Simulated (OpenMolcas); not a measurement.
## Pr³⁺ complex: multiconfigurational calculation

Pr³⁺ with 8 ligands (F; cube, 2.366 Å), embedded in CaF2 by model potentials and point charges, whose field is part of the energies. Computed at this level: state-averaged CASSCF, active space 2 electrons in the shell 4f, basis ANO-RCC-VDZP on the metal and ANO-RCC-VDZP on the ligands, DKH2 scalar Hamiltonian, spin-orbit coupling by RASSI with atomic mean-field integrals (OpenMolcas).

## The program's output (extracts)
```
--- SEWARD ---
Basis set label: PR.ANO-RCC...7S6P4D2F1G.

      Electronic valence basis set:
      ------------------
      Associated Effective Charge  59.000000 au
      Associated Actual Charge     59.000000 au
      Nuclear Model: Point charge

      Shell  nPrim  nBasis  Cartesian Spherical Contaminant
         s      25       7        X
         p      22       6        X
         d      15       4                 X
         f      11       2                 X
         g       4       1                 X
                  Relativistic Douglas-Kroll-Hess integrals:
                    - DKH order of Hamiltonian: 2
                    - DKH order of Properties : 0
                  Atomic mean-field integrals
--- RASSCF ---
Wave function specifications:
      -----------------------------

      Number of closed shell electrons         134
      Number of electrons in active shells       2
      Max number of holes in RAS1 space          0
      Max nr of electrons in RAS3 space          0
      Number of inactive orbitals               67
      Number of active orbitals                  7
      Number of secondary orbitals             106
      Spin quantum number                      1.0
      State symmetry                             1
Orbital specifications:
      -----------------------

      Symmetry species                           1   2
                                                ag  au
      Frozen orbitals                            0   0
      Inactive orbitals                         35  32
      Active orbitals                            0   7
      RAS1 orbitals                              0   0
      RAS2 orbitals                              0   7
      RAS3 orbitals                              0   0
      Secondary orbitals                        57  49
      Deleted orbitals                           0   0
      Number of basis functions                 92  88
      Number of CSFs                            21
      Number of root(s) required                21
      Iter CI   SX   CI       RASSCF       Energy    max ROT     max BLB   max BLB  Level Ln srch  Step   QN
          iter iter root      energy       change     param      element    value   shift minimum  type update
 Nr of preliminary CI iterations:   1
      Total energies have been shifted. Add               -10000.00 au
        1   1    9    0   -27.45408537    0.00E+00  -4.88E-02   14  53 2 -3.04E-01*  0.56   0.00    SX    NO
        2   1    9    0   -28.20633376   -7.52E-01*  1.57E-02   30  36 1 -5.07E-02*  0.67   0.00    SX    NO
        3   1    9    0   -28.26803650   -6.17E-02*  7.02E-03   30  36 1 -2.33E-02*  0.71   0.00    SX    NO
        4   1    9    0   -28.28210245   -1.41E-02* -3.53E-03   30  36 1 -1.19E-02*  0.72   0.00    SX    NO
        5   1    8    0   -28.28589661   -3.79E-03* -3.77E-03   29  36 1  6.44E-03*  0.73   2.13    LS   YES
        6   1    7    0   -28.28739142   -1.49E-03*  7.19E-04   12  49 2 -3.25E-03*  0.74   1.06    QN   YES
        7   1    7    0   -28.28749088   -9.95E-05*  4.96E-04   12  49 2 -1.31E-03*  0.74   1.69    LS   YES
        8   1    7    0   -28.28751093   -2.01E-05* -3.01E-04   14  53 2 -7.50E-04*  0.74   1.01    QN   YES
        9   1    6    0   -28.28752246   -1.15E-05* -1.86E-04   20  38 1  3.27E-04*  0.74   1.37    QN   YES
       10   1    6    0   -28.28752481   -2.35E-06*  6.76E-05   12  49 2  1.71E-04*  0.74   1.25    QN   YES
       11   1    6    0   -28.28752511   -2.97E-07* -2.98E-05   12  49 2  5.17E-05   0.74   1.27    QN   YES
       12   1    5    0   -28.28752514   -3.44E-08* -6.62E-06   14  55 1 -1.37E-05   0.74   1.22    QN   YES
       13   1    4    0   -28.28752515   -3.44E-09   2.78E-06   20  38 1  4.31E-06   0.74   1.54    QN   YES
      Convergence after 13 iterations
       14   1    4    0   -28.28752515   -1.98E-10   2.78E-06   12  49 2 -2.41E-06   0.74   1.54    QN   YES
      Natural orbitals and occupation numbers for root  1
      sym 2:   0.394572   0.012864   0.592564   0.394572   0.000000   0.592564   0.012864
      Natural orbitals and occupation numbers for root  2
      sym 2:   0.566026   0.001909   0.001909   0.432065   0.566026   0.000000   0.432065
      Natural orbitals and occupation numbers for root  3
      sym 2:   0.019129   0.019129  -0.000000   0.377453   0.603418   0.603418   0.377453
::    RASSCF root number  1 Total energy: -10028.31658300
::    RASSCF root number  2 Total energy: -10028.31658300
::    RASSCF root number  3 Total energy: -10028.31658300
::    RASSCF root number  4 Total energy: -10028.31652044
::    RASSCF root number  5 Total energy: -10028.31652044
::    RASSCF root number  6 Total energy: -10028.31406820
::    RASSCF root number  7 Total energy: -10028.31406820
::    RASSCF root number  8 Total energy: -10028.31406820
::    RASSCF root number  9 Total energy: -10028.31182077
::    RASSCF root number 10 Total energy: -10028.31182077
::    RASSCF root number 11 Total energy: -10028.31182077
::    RASSCF root number 12 Total energy: -10028.29046117
::    RASSCF root number 13 Total energy: -10028.28671464
::    RASSCF root number 14 Total energy: -10028.28671464
::    RASSCF root number 15 Total energy: -10028.28671464
::    RASSCF root number 16 Total energy: -10028.28669473
::    RASSCF root number 17 Total energy: -10028.28669473
::    RASSCF root number 18 Total energy: -10028.28669473
::    RASSCF root number 19 Total energy: -10028.18896068
::    RASSCF root number 20 Total energy: -10028.18896068
::    RASSCF root number 21 Total energy: -10028.18896068
--- RASSCF ---
Wave function specifications:
      -----------------------------

      Number of closed shell electrons         134
      Number of electrons in active shells       2
      Max number of holes in RAS1 space          0
      Max nr of electrons in RAS3 space          0
      Number of inactive orbitals               67
      Number of active orbitals                  7
      Number of secondary orbitals             106
      Spin quantum number                      0.0
      State symmetry                             1
Orbital specifications:
      -----------------------

      Symmetry species                           1   2
                                                ag  au
      Frozen orbitals                            0   0
      Inactive orbitals                         35  32
      Active orbitals                            0   7
      RAS1 orbitals                              0   0
      RAS2 orbitals                              0   7
      RAS3 orbitals                              0   0
      Secondary orbitals                        57  49
      Deleted orbitals                           0   0
      Number of basis functions                 92  88
      Number of CSFs                            28
      Number of root(s) required                28
      Iter CI   SX   CI       RASSCF       Energy    max ROT     max BLB   max BLB  Level Ln srch  Step   QN
          iter iter root      energy       change     param      element    value   shift minimum  type update
 Nr of preliminary CI iterations:   1
        1   1    0    0-10028.22439182    0.00E+00   0.00E+00   35  42 2 -4.79E-03*  0.00   0.00    SX    NO
      Natural orbitals and occupation numbers for root  1
      sym 2:   0.199039  -0.000000   1.049688   0.209200   0.406462   0.050619   0.084993
      Natural orbitals and occupation numbers for root  2
      sym 2:  -0.000000   0.137678   0.028985   0.055622   0.704201   0.900913   0.172602
      Natural orbitals and occupation numbers for root  3
      sym 2:   0.838442   0.001910   0.018623   0.624624   0.106409   0.008045   0.401945
::    RASSCF root number  1 Total energy: -10028.28652600
::    RASSCF root number  2 Total energy: -10028.28652600
::    RASSCF root number  3 Total energy: -10028.28444196
::    RASSCF root number  4 Total energy: -10028.28444196
::    RASSCF root number  5 Total energy: -10028.28444196
::    RASSCF root number  6 Total energy: -10028.28340966
::    RASSCF root number  7 Total energy: -10028.28340966
::    RASSCF root number  8 Total energy: -10028.28340966
::    RASSCF root number  9 Total energy: -10028.27914362
::    RASSCF root number 10 Total energy: -10028.22198162
::    RASSCF root number 11 Total energy: -10028.22198162
::    RASSCF root number 12 Total energy: -10028.21914339
::    RASSCF root number 13 Total energy: -10028.21914339
::    RASSCF root number 14 Total energy: -10028.21914339
::    RASSCF root number 15 Total energy: -10028.20203631
::    RASSCF root number 16 Total energy: -10028.20186961
::    RASSCF root number 17 Total energy: -10028.20186961
::    RASSCF root number 18 Total energy: -10028.20186961
::    RASSCF root number 19 Total energy: -10028.20178873
::    RASSCF root number 20 Total energy: -10028.20178873
::    RASSCF root number 21 Total energy: -10028.19741550
::    RASSCF root number 22 Total energy: -10028.19741550
::    RASSCF root number 23 Total energy: -10028.19741550
::    RASSCF root number 24 Total energy: -10028.19703134
::    RASSCF root number 25 Total energy: -10028.19703134
::    RASSCF root number 26 Total energy: -10028.19703134
::    RASSCF root number 27 Total energy: -10028.19649149
::    RASSCF root number 28 Total energy: -10028.03477240
--- RASSI ---
SPIN-FREE ENERGIES:
  (Shifted by EMIN (a.u.) =     -10028.3165829977)

 SF State       Relative EMIN(au)   Rel lowest level(eV)    D:o, cm**(-1)

     1             0.0000000000        0.0000000000              0.0000
     2             0.0000000000        0.0000000000              0.0000
     3             0.0000000000        0.0000000000              0.0000
     4             0.0000625565        0.0017022491             13.7296
     5             0.0000625565        0.0017022491             13.7296
     6             0.0025147961        0.0684310873            551.9339
     7             0.0025147961        0.0684310873            551.9339
     8             0.0025147961        0.0684310873            551.9339
     9             0.0047622300        0.1295868797           1045.1887
    10             0.0047622300        0.1295868797           1045.1887
    11             0.0047622300        0.1295868797           1045.1887
    12             0.0261218285        0.7108111651           5733.0787
    13             0.0298683570        0.8127593997           6555.3466
    14             0.0298683570        0.8127593997           6555.3466
    15             0.0298683570        0.8127593997           6555.3466
    16             0.0298882701        0.8133012632           6559.7171
    17             0.0298882701        0.8133012632           6559.7171
    18             0.0298882701        0.8133012632           6559.7171
    22             0.0300570006        0.8178926535           6596.7491
    23             0.0300570006        0.8178926535           6596.7491
    24             0.0321410370        0.8746021718           7054.1422
    25             0.0321410370        0.8746021718           7054.1422
    26             0.0321410370        0.8746021718           7054.1422
    27             0.0331733420        0.9026926218           7280.7070
    28             0.0331733420        0.9026926218           7280.7070
    29             0.0331733420        0.9026926218           7280.7070
    30             0.0374393791        1.0187774060           8216.9939
    31             0.0946013791        2.5742346664          20762.6028
    32             0.0946013791        2.5742346664          20762.6028
    33             0.0974396095        2.6514668492          21385.5224
    34             0.0974396095        2.6514668492          21385.5224
    35             0.0974396095        2.6514668492          21385.5224
    36             0.1145466887        3.1169741899          25140.0923
    37             0.1147133879        3.1215103064          25176.6785
    38             0.1147133879        3.1215103064          25176.6785
    39             0.1147133879        3.1215103064          25176.6785
    40             0.1147942665        3.1237111237          25194.4293
    41             0.1147942665        3.1237111237          25194.4293
    42             0.1191674952        3.2427127411          26154.2421
    43             0.1191674952        3.2427127411          26154.2421
Eigenvalues of complex Hamiltonian:
   -----------------------------------
  (Shifted by EMIN (a.u.) =     -10028.3165829977)

 SO State       Relative EMIN(au)   Rel lowest level(eV)    D:o, cm**(-1)

     1            -0.0117430936        0.0000000007              0.0000
     2            -0.0117430936        0.0000000003              0.0000
     3            -0.0117430936        0.0000000000              0.0000
     4            -0.0100445010        0.0462210602            372.7980
     5            -0.0095572095        0.0594809360            479.7461
     6            -0.0095572095        0.0594809365            479.7461
     7            -0.0095572095        0.0594809363            479.7461
     8            -0.0088737000        0.0780801783            629.7591
     9            -0.0088737000        0.0780801781            629.7591
    10            -0.0007331237        0.2995965440           2416.4091
    11            -0.0007331237        0.2995965437           2416.4091
    12            -0.0006572838        0.3016602516           2433.0540
    13            -0.0006572838        0.3016602521           2433.0540
    14            -0.0006572838        0.3016602528           2433.0540
    15             0.0007408717        0.3397060026           2739.9137
    16             0.0007408717        0.3397060024           2739.9137
    17             0.0007408717        0.3397060030           2739.9137
    18             0.0010322598        0.3476350747           2803.8660
    19             0.0010322598        0.3476350746           2803.8660
    20             0.0010322598        0.3476350750           2803.8660
    21             0.0092606263        0.5715403359           4609.7837
    22             0.0092606263        0.5715403357           4609.7837
    23             0.0092606263        0.5715403361           4609.7837
    24             0.0097290510        0.5842868191           4712.5910
    25             0.0101826863        0.5966308665           4812.1525
    26             0.0101826864        0.5966308672           4812.1525
    27             0.0101826863        0.5966308657           4812.1525
    28             0.0117261364        0.6386302819           5150.9006
    29             0.0117261364        0.6386302815           5150.9006
    30             0.0124928058        0.6594924197           5319.1651
    31             0.0124928058        0.6594924196           5319.1651
    32             0.0124928058        0.6594924192           5319.1651
    33             0.0133287902        0.6822407141           5502.6425
    34             0.0204582114        0.8762421468           7067.3695
    35             0.0204582114        0.8762421470           7067.3695
    36             0.0204582114        0.8762421468           7067.3695
    37             0.0214576749        0.9034389349           7286.7264
    38             0.0214576749        0.9034389347           7286.7264
    39             0.0260742927        1.0290635056           8299.9569
    40             0.0260742927        1.0290635055           8299.9569
    41             0.0260742927        1.0290635055           8299.9569
Weights of the five most important spin-orbit-free states for each spin-orbit state.

 SO State  Total energy (au)           Spin-free states, spin, and weights
 -------------------------------------------------------------------------------------------------------
    1        -0.011743       3 1.0  0.3278    5 1.0  0.2271    4 1.0  0.1588    2 1.0  0.1543    1 1.0  0.0479
    2        -0.011743       4 1.0  0.2635    2 1.0  0.2063    1 1.0  0.1801    3 1.0  0.1436    5 1.0  0.1224
    3        -0.011743       1 1.0  0.3021    5 1.0  0.2293    2 1.0  0.1694    4 1.0  0.1566    3 1.0  0.0586
    4        -0.010045       6 1.0  0.2127    7 1.0  0.2127    8 1.0  0.2127    3 1.0  0.1136    2 1.0  0.1136
    5        -0.009557       4 1.0  0.2426   10 1.0  0.1316    6 1.0  0.1292    7 1.0  0.1226    2 1.0  0.1020
    6        -0.009557       5 1.0  0.2091    8 1.0  0.1286    7 1.0  0.1205   10 1.0  0.1069   11 1.0  0.0815
    7        -0.009557       5 1.0  0.1574    8 1.0  0.1233    6 1.0  0.1199   11 1.0  0.1195    9 1.0  0.1190
    8        -0.008874       7 1.0  0.2011   11 1.0  0.1868    9 1.0  0.1608    2 1.0  0.1185    6 1.0  0.0945
    9        -0.008874      10 1.0  0.2071    8 1.0  0.1850    6 1.0  0.1266    9 1.0  0.1202    1 1.0  0.1011
   10        -0.000733       2 1.0  0.2746    3 1.0  0.2473    1 1.0  0.2010   11 1.0  0.1075    9 1.0  0.0976
   11        -0.000733       1 1.0  0.2810    3 1.0  0.2347    2 1.0  0.2074   10 1.0  0.1163    9 1.0  0.0801
   12        -0.000657       4 1.0  0.2958    5 1.0  0.1730    7 1.0  0.1703    6 1.0  0.1299    8 1.0  0.1216
```

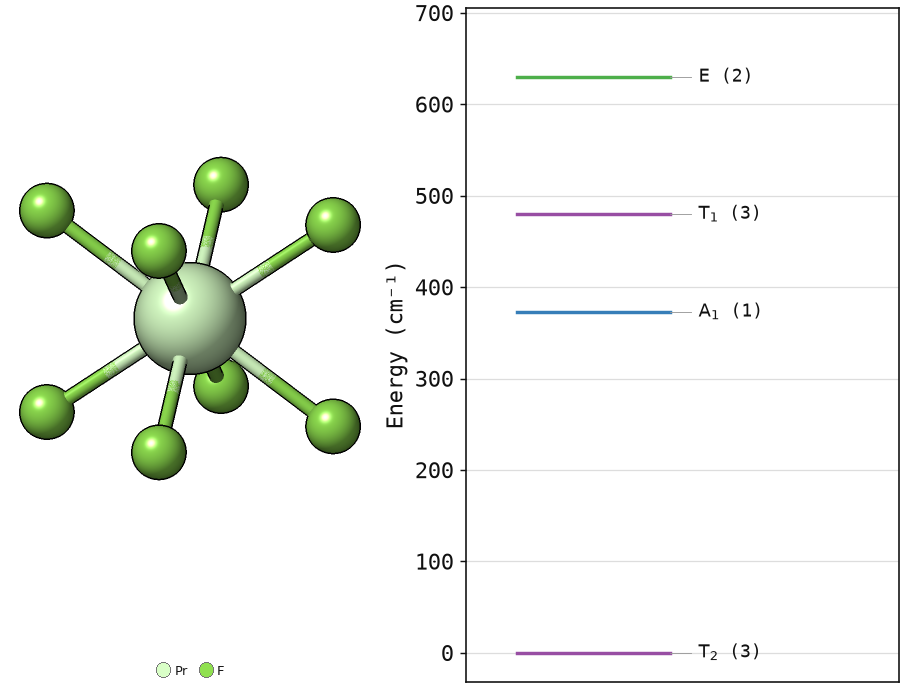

Figure 1. Pr³⁺ (4f²) as a dopant in CaF₂, a cluster with its 8 nearest F⁻ at 2.366 Å (cube) embedded in model potentials and point charges; the geometry was set, not optimised, and its levels. Labels give the representation in O, Td, D4 or D3 as the site allows (double group for half-integer spin) where it could be assigned and, in brackets, the degeneracy; spin-free states, where drawn, share the zero of the spin-orbit levels. The ground level is T₂, 3-fold degenerate, 98 % from states of spin multiplicity 3 (of the 28 states of multiplicity 1, 27 enter the spin-orbit step), effective J = 4.02, with |mJ| = 3 the largest share (58 %). The next level lies at 373 cm⁻¹ (A₁). The lowest J multiplet spreads over 630 cm⁻¹. The active orbitals hold 99 to 100 % metal character (Löwdin), and the Mulliken charge of the metal is +2.27.

## Input
```
&GATEWAY
Basis set
Pr.ANO-RCC-VDZP.
Pr1 0.0 0.0 0.0 Angstrom
End of basis
Basis set
F.ANO-RCC-VDZP.
L1 1.366011 1.366011 1.366011 Angstrom
L2 1.366011 1.366011 -1.366011 Angstrom
L3 1.366011 -1.366011 1.366011 Angstrom
L4 1.366011 -1.366011 -1.366011 Angstrom
End of basis
Basis set
Ca.EMB-AIMP.Pascual.0s.0s.ECP.CaF2.
PseudoCharge
* 21 symmetry-unique lattice sites within 7.6 angstrom
End of basis
Basis set
F.EMB-AIMP.Pascual.0s.0s.ECP.CaF2.
PseudoCharge
* 40 symmetry-unique lattice sites within 7.6 angstrom
End of basis
Symmetry
XYZ
AngMom=0.0 0.0 0.0
AMFI
RICD
XField
1348 Angstrom 0
* Evjen-weighted lattice charges
&SEWARD
&RASSCF
FileOrb=start.orb
Symmetry=1
Spin=3
nActEl=2 0 0
Inactive=35 32
Ras2=0 7
CIRoot=21 21 1
SDav=21
CIMx=300
Iter=150 100
PrWF=0.3
OrbListing=Nothing
MaxOrb=0
LevShft=1.0
>>> COPY $Project.JobIph JOB001
&RASSCF
FileOrb=start.orb
Symmetry=1
Spin=1
nActEl=2 0 0
Inactive=35 32
Ras2=0 7
CIRoot=28 28 1
SDav=28
CIMx=300
Iter=150 100
PrWF=0.3
OrbListing=Nothing
MaxOrb=0
CIOnly
LevShft=1.0
>>> COPY $Project.JobIph JOB002
&RASSI
NrOfJobIphs=2 21 27
1 2 3 4 5 6 7 8 9 10 11 12 13 14 15 16 17 18 19 20 21
1 2 3 4 5 6 7 8 9 10 11 12 13 14 15 16 17 18 19 20 21 22 23 24 25 26 27
IphNames
JOB001
JOB002
EJob
SpinOrbit
DIPRint=1.0
SOCoupling=1000.0
Subsets=2
Property=9
'ANGMOM' 1 'ANGMOM' 2 'ANGMOM' 3 'MLTPL  1' 1 'MLTPL  1' 2 'MLTPL  1' 3
'AMFI' 1 'AMFI' 2 'AMFI' 3
SOProperty=3
'ANGMOM' 1 'ANGMOM' 2 'ANGMOM' 3
```

The file start.orb holds starting orbitals from an earlier step. A driver script formed the levels outside the program, from RASSI's spin-orbit matrix and the active-space energies, averaged over the components of each term or state.

Run as:
```bash
OMP_NUM_THREADS=1 MOLCAS_MEM=2457 MOLCAS_PROJECT=a pymolcas a.inp > a.log  # once for each step of the input, in one work folder
```

## Results in brief

| quantity | value |
| --- | --- |
| outcome | converged |
| energy of the lowest spin-free term | −10028.31658 hartree |
| energy of the lowest spin-orbit level | −10028.32833 hartree |
| largest spread among components of a term | 0.0 cm⁻¹ |
| hardware | 1 thread of Arm Neoverse V1, 24 GiB of memory available, shared host |
| wall time | 36 s |
| peak memory | 0.6 GiB |

## Remarks

Without dynamic correlation the splittings between terms come out too large, often by 20 to 50 %. Limits: the geometry is set by hand, with no relaxation.
